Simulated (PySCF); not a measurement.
**C₄H₁₂O₄Ti, SMILES `CO[Ti](OC)(OC)OC`: what the electrons do**

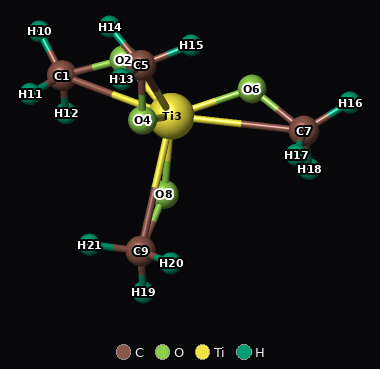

The molecule, with its atoms numbered as below. No frequency check shows the geometry to be a minimum.

Geometry (Å), atoms numbered from 1:

```
C1       2.6651    0.0057   -0.8542
O2       1.4104   -0.5474   -1.0907
Ti3     -0.0010   -0.0247   -0.2225
O4      -0.0013   -0.7917    1.3402
C5      -0.0083   -2.1806    1.4764
O6      -1.4160   -0.5380   -1.0890
C7      -2.6667    0.0236   -0.8510
O8       0.0051    1.6757    0.0729
C9       0.0148    2.3542    1.2877
H10      3.4219   -0.5318   -1.4458
H11      2.9327   -0.0806    0.2156
H12      2.6859    1.0701   -1.1453
H13     -0.0086   -2.4412    2.5461
H14      0.8900   -2.6187    1.0044
H15     -0.9071   -2.6126    1.0055
H16     -3.4278   -0.5088   -1.4417
H17     -2.9335   -0.0609    0.2191
H18     -2.6807    1.0881   -1.1421
H19      0.0184    3.4396    1.1042
H20     -0.8890    2.1001    1.8777
H21      0.9046    2.0941    1.8766
```

## 1. Bonding charge

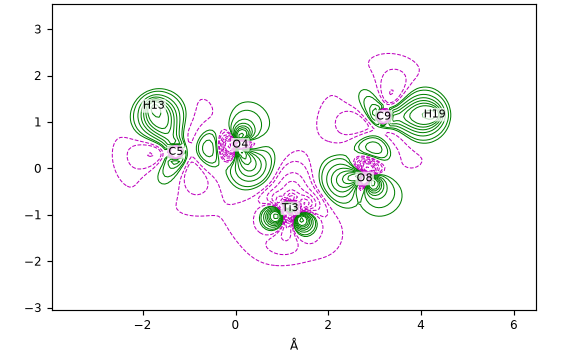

Deformation density (molecule less spherical, spin-averaged free atoms) in the plane of Ti3, O4, C5, O8, C9, H13 and H19; contours at ±0.05 to ±0.8 e/Å³; solid green lines: gain, dashed magenta lines: loss.

PySCF calculation, PBE0/def2-SVP, gas phase; geometry: GFN2-xTB. This is a single-reference result, which may miss multireference character in this system.

Question: How much density has each bond in this plane gained at its critical point, relative to the free atoms?

Answer: C9–H19: +0.71 e/Å³ at the bond critical point (bond length 1.10 Å, Mayer order 1.0). C5–H13: +0.71 e/Å³ at the bond critical point (bond length 1.10 Å, Mayer order 1.0). Ti3–O4: +0.14 e/Å³ at the bond critical point (bond length 1.74 Å, Mayer order 1.1). Ti3–O8: +0.12 e/Å³ at the bond critical point (bond length 1.73 Å, Mayer order 1.1); up to 0.6 Å beside the axis the gain reaches +0.34 e/Å³. O4–C5: +0.08 e/Å³ at the bond critical point (bond length 1.40 Å, Mayer order 0.9); up to 0.6 Å beside the axis the gain reaches +0.27 e/Å³. O8–C9: +0.08 e/Å³ at the bond critical point (bond length 1.39 Å, Mayer order 0.9); up to 0.6 Å beside the axis the gain reaches +0.27 e/Å³. In all, 4.9 electrons gather in the regions of gain relative to the promolecule. A small or negative value marks a very polar bond, one between electron-rich atoms, whose free-atom densities already overlap strongly, a long bond to a heavier atom, or a closed-shell contact such as a hydrogen bond.

## 2. Bond critical points

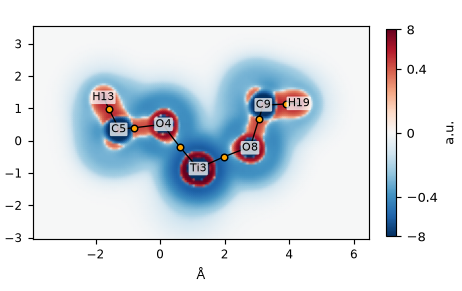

Negative Laplacian of the density (−∇²ρ) in the plane of Ti3, O4, C5, O8, C9, H13 and H19 (red positive, blue negative, colour scale in a.u., logarithmic beyond ±0.04), with bond paths and bond critical points (dots).

Question: Sort the bonds in the plane by the sign of ∇²ρ at their critical points.

Answer: Concentrated (∇²ρ < 0): C9–H19 (−1.03 a.u.); C5–H13 (−1.03 a.u.); O8–C9 (−0.30 a.u.); O4–C5 (−0.34 a.u.). Depleted (∇²ρ > 0): Ti3–O8 (+0.91 a.u., H = −0.068); Ti3–O4 (+0.86 a.u., H = −0.067). A positive Laplacian with negative H is typical of metal–ligand bonds.

Question: Where along O8–C9 does the critical point lie?

Answer: 0.92 Å from O8 and 0.47 Å from C9.

## 3. Electrostatic potential

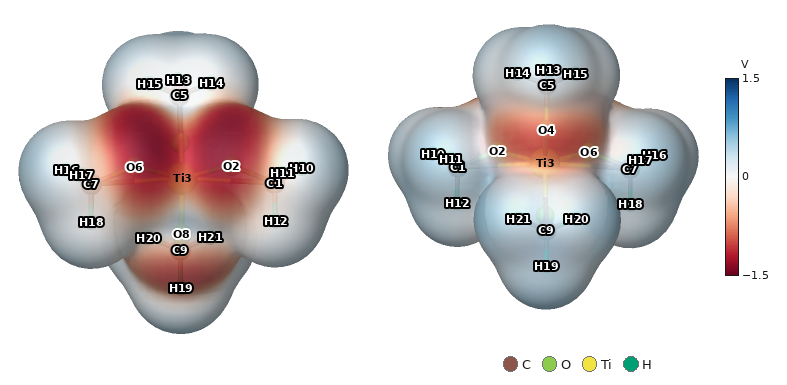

Electrostatic potential on the surface of electron density 0.001 a.u. (back view left, front view right).

Question: Where are the extremes of the potential on the surface?

Answer: Highest: 0.57 V, about equally far (1.7 Å) from H17 and H20, and at like points elsewhere. Further maxima include 0.50 V, near H19 (1.66 Å), H21 (1.72 Å), C9 (1.80 Å) and H20 (1.88 Å). Lowest: −1.46 V, 1.8 Å from O6, and at like points elsewhere. Further minima include −1.03 V, 1.8 Å from O8; −0.99 V, 1.8 Å from O4. The surface is sampled at points, so like sites can differ by a few per cent and only the strongest of them is named.

## 4. In an electric field

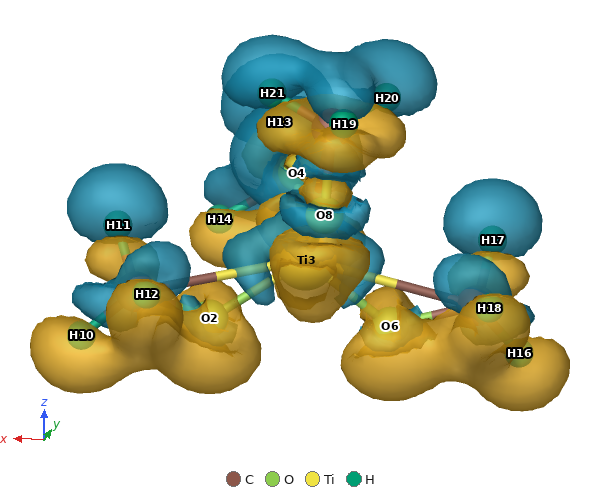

Change of the electron density in a uniform field of 0.10 V/Å, surfaces at ±0.0006 e/Å³ (yellow: gain, teal: loss).

PySCF calculation, ωB97X/def2-SVP, gas phase; geometry: GFN2-xTB. This is a single-reference result, which may miss multireference character in this system. A basis without diffuse functions makes polarisabilities too small.

The field was applied in both directions; the picture shows the one opposite to the script's first.

Question: Along which Cartesian direction does the field point?

Answer: Along +z: electrons gather on the −z side, against the field.

Question: What dipole is induced, and what polarisability does it imply?

Answer: The induced dipole is 0.38 D (along the field); α along this axis, from the fields in both directions, is 76 bohr³ (11.2 Å³).

## 5. Removing or adding an electron

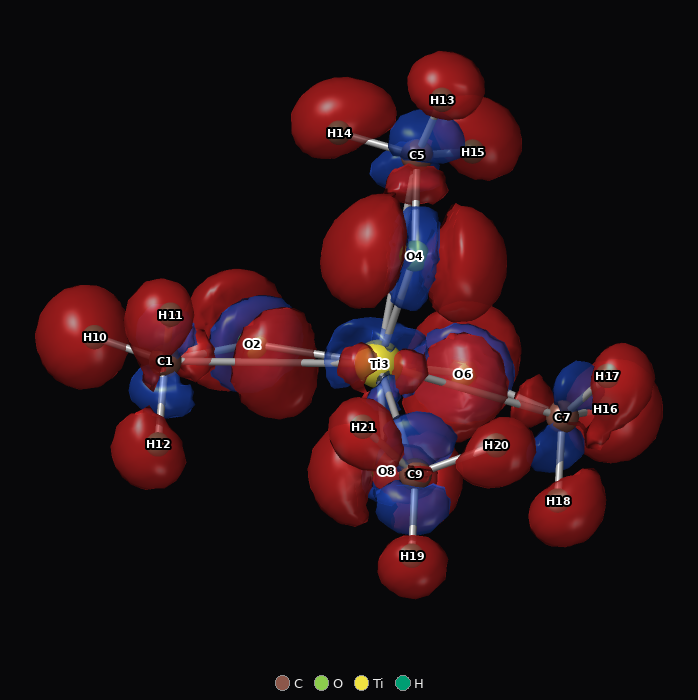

Fukui function f⁻ = ρ(N) − ρ(N−1) at fixed geometry, surfaces at ±0.015 e/Å³ (red positive, blue negative).

Question: On which atoms does the density change most on removal of an electron?

Answer: f⁻ (Hirshfeld-condensed) is largest on O4 (0.11), O2 and O6 (0.10 each) and Ti3 (0.06); the vertical ionisation energy is 9.55 eV (the stability of the cation's solution wasn't checked). Condensed values hint at sites of electrophilic attack but needn't mark the atom that reacts. Shares this close don't rank the sites. Orbital relaxation makes it negative in places (0.24 e in all).

```json
{"atom": "C1", "f⁻": "+0.04", "charge": "−0.03"}
{"atom": "O2", "f⁻": "+0.10", "charge": "−0.26"}
{"atom": "Ti3", "f⁻": "+0.06", "charge": "+0.62"}
{"atom": "O4", "f⁻": "+0.11", "charge": "−0.26"}
{"atom": "C5", "f⁻": "+0.04", "charge": "−0.03"}
{"atom": "O6", "f⁻": "+0.10", "charge": "−0.26"}
{"atom": "C7", "f⁻": "+0.04", "charge": "−0.03"}
{"atom": "O8", "f⁻": "+0.06", "charge": "−0.26"}
{"atom": "C9", "f⁻": "+0.02", "charge": "−0.03"}
{"atom": "H10", "f⁻": "+0.06", "charge": "+0.04"}
{"atom": "H11", "f⁻": "+0.03", "charge": "+0.04"}
{"atom": "H12", "f⁻": "+0.03", "charge": "+0.04"}
{"atom": "H13", "f⁻": "+0.04", "charge": "+0.04"}
{"atom": "H14", "f⁻": "+0.04", "charge": "+0.04"}
{"atom": "H15", "f⁻": "+0.04", "charge": "+0.04"}
{"atom": "H16", "f⁻": "+0.06", "charge": "+0.04"}
{"atom": "H17", "f⁻": "+0.03", "charge": "+0.04"}
{"atom": "H18", "f⁻": "+0.03", "charge": "+0.04"}
{"atom": "H19", "f⁻": "+0.03", "charge": "+0.04"}
{"atom": "H20", "f⁻": "+0.03", "charge": "+0.04"}
{"atom": "H21", "f⁻": "+0.02", "charge": "+0.04"}
```

## 6. Localised orbitals

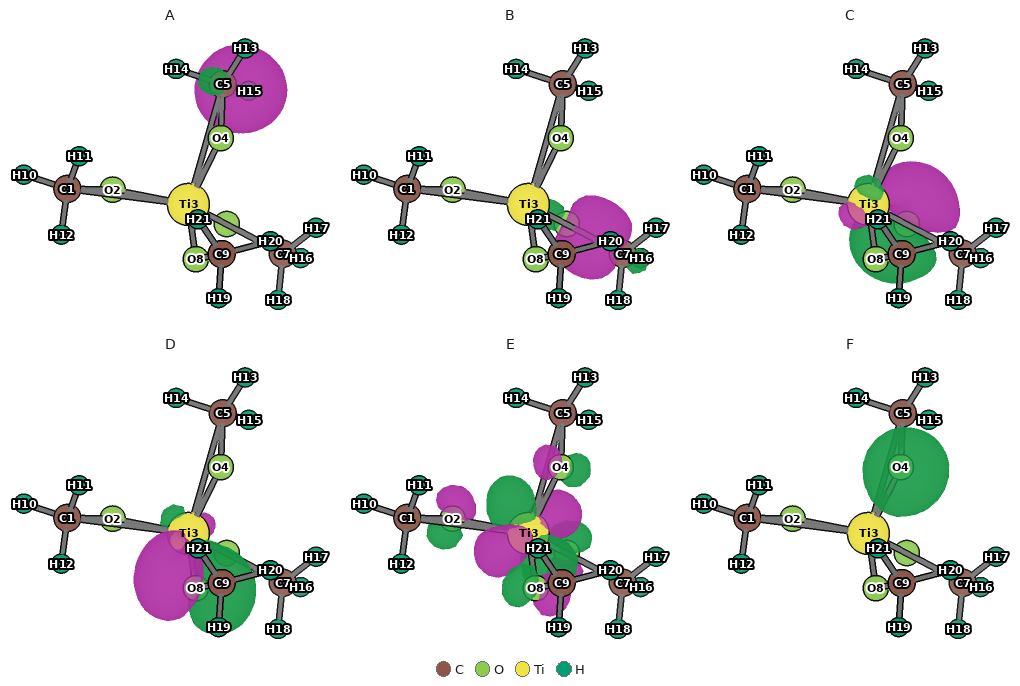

Intrinsic bond orbitals (IBO), occupied and valence-virtual; each surface holds about 85 % of the orbital's density. Energies are diagonal elements of the Fock matrix.

Level of theory: PBE/def2-SVP (PySCF), at a geometry from GFN2-xTB. This is a single-reference result, which may miss multireference character in this system.

Question: Name the orbitals, with their atomic make-up and energies.

Answer: By panel:
- A: σ bond C5–H15 (C5 57 %, H15 43 %; −11.8 eV)
- B: σ bond O6–C7 (O6 62 %, C7 37 %; −17.7 eV)
- C: lone pair on O6, partly donated to Ti3 (O6 88 %, Ti3 10 %; −7.5 eV)
- D: lone pair on O8 (p-type) (O8 88 %, Ti3 9 %; −7.8 eV)
- E: empty orbital mainly on Ti3 (Ti3 76 %, O8 8 %, O6 6 %; −0.1 eV)
- F: lone pair on O4 (sp0.9-type) (O4 94 %, Ti3 5 %; −13.4 eV)

Run times: 4 timed runs behind this (inputs of 21 atoms) took 56 s to 11 min of wall time each, on one thread of Intel Xeon Platinum 8259CL (Skylake/Cascade Lake). The hosts were shared with other jobs.
